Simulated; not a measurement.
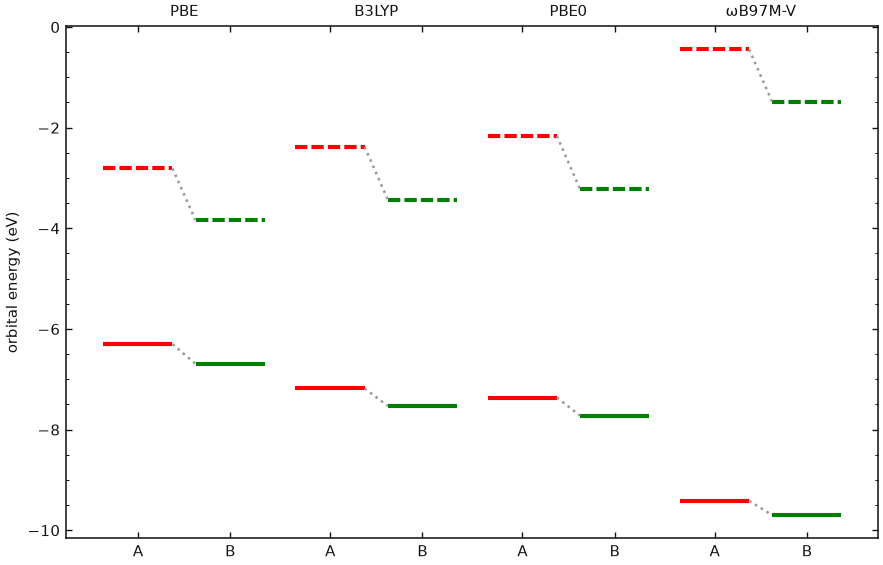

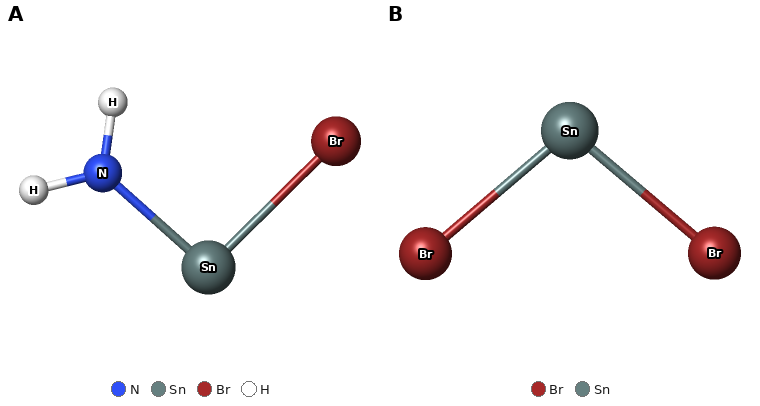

One change: A, SnNH₂Br (SMILES [NH2][Sn][Br]), becomes B, SnBr₂ (SMILES [Br][Sn][Br]). NH₂ on Sn is replaced by Br. HOMO (solid) and LUMO (dashed) computed in def2-TZVPP at PBE0-D4/def2-TZVP geometries, both minima by their frequencies, gas phase.

Question: What does the change do to HOMO and LUMO?

Answer: PBE: the HOMO falls by 0.39 eV, the LUMO falls by 1.03 eV, and the separation goes from 3.49 to 2.85 eV. B3LYP: the HOMO falls by 0.35 eV, the LUMO falls by 1.05 eV, and the separation goes from 4.80 to 4.10 eV. PBE0: the HOMO falls by 0.36 eV, the LUMO falls by 1.05 eV, and the separation goes from 5.20 to 4.50 eV. ωB97M-V: the HOMO falls by 0.29 eV, the LUMO falls by 1.04 eV, and the separation goes from 8.97 to 8.21 eV.

Question: Do the functionals agree on the effect?

Answer: They agree on the direction for both levels; the HOMO shift lies between −0.39 and −0.29 eV and the LUMO shift between −1.05 and −1.03 eV, while the separations themselves differ by up to 5.5 eV between functionals.

Note: core potentials past krypton; spin-orbit coupling is left out, and with Sn it can shift these values.
